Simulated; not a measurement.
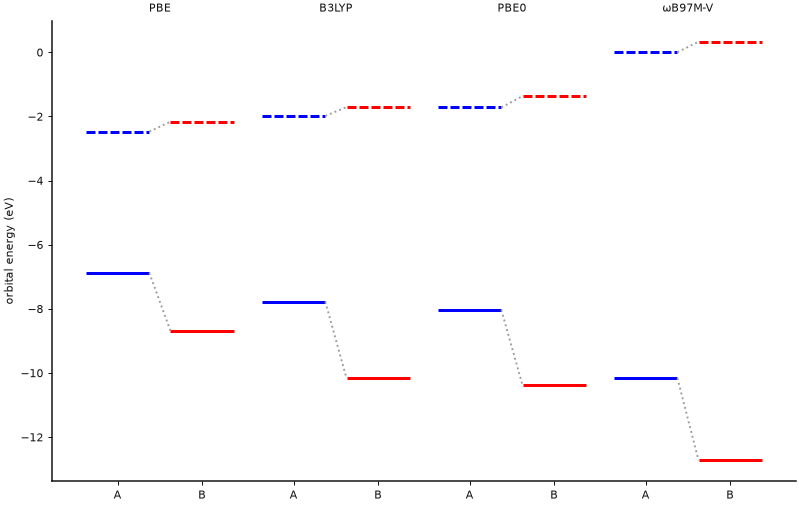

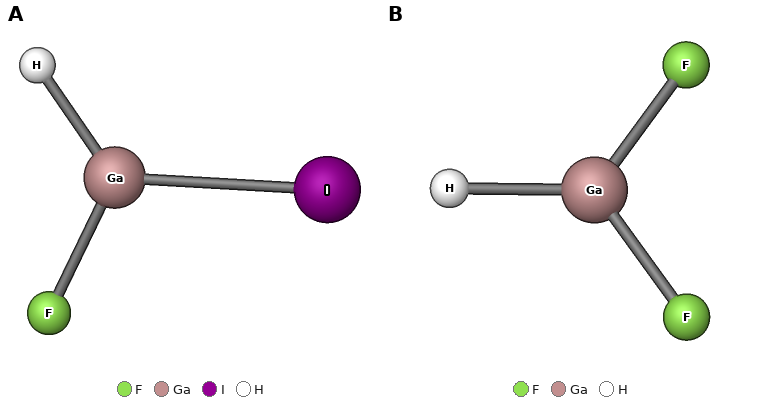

One change: A, GaHIF (SMILES [F][GaH][I]), becomes B, GaHF₂ (SMILES [F][GaH][F]). I on Ga is replaced by F. HOMO (solid) and LUMO (dashed) computed in def2-TZVPP at PBE0-D4/def2-TZVP geometries, both minima by their frequencies, gas phase. Empty levels above zero depend strongly on the basis.

What does the change do to HOMO and LUMO?

Answer. PBE: the HOMO falls by 1.81 eV, the LUMO rises by 0.31 eV, and the separation goes from 4.41 to 6.53 eV. B3LYP: the HOMO falls by 2.38 eV, the LUMO rises by 0.27 eV, and the separation goes from 5.80 to 8.46 eV. PBE0: the HOMO falls by 2.35 eV, the LUMO rises by 0.35 eV, and the separation goes from 6.32 to 9.02 eV. ωB97M-V: the HOMO falls by 2.56 eV, the LUMO rises by 0.33 eV, and the separation goes from 10.16 to 13.05 eV.

Do the functionals agree on the effect?

Answer. They agree on the direction for both levels; the HOMO shift lies between −2.56 and −1.81 eV and the LUMO shift between 0.27 and 0.35 eV, while the separations themselves differ by up to 6.5 eV between functionals.

Note: core potentials past krypton; spin-orbit coupling is left out, and with I it can shift these values.
